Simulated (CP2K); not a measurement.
# Core excitations of trifluoromethyloxirane at the O K edge

Trifluoromethyloxirane (C₃H₃F₃O) as a free molecule: its O 1s excitations, computed by linear-response time-dependent DFT in CP2K (PBE with 45 % exact exchange, aug-cc-pVDZ basis) at a relaxed geometry; the core level is corrected by the GW2X method. Each line is drawn as a Gaussian of 0.5 eV full width. The dashed line marks the ionisation threshold.

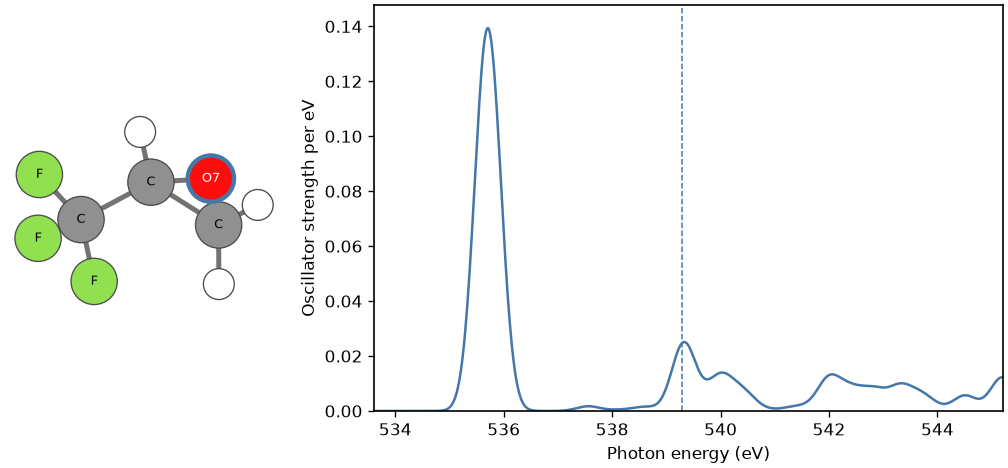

The first maximum lies at 535.7 eV, 3.6 eV below the threshold at 539.3 eV. Measured lines are widened by vibrations, which aren't included, and lines and thresholds may lie up to about 3 eV away. Past the threshold the finite basis replaces the continuum by separate lines, which shouldn't be read one by one.

Measured cost: 20 s on 2 threads of Arm Neoverse V2, shared host (CP2K, core-level spectrum, PBEh(45%), all-electron, C3H3F3O, 10 atoms, basis aug-cc-pVDZ).
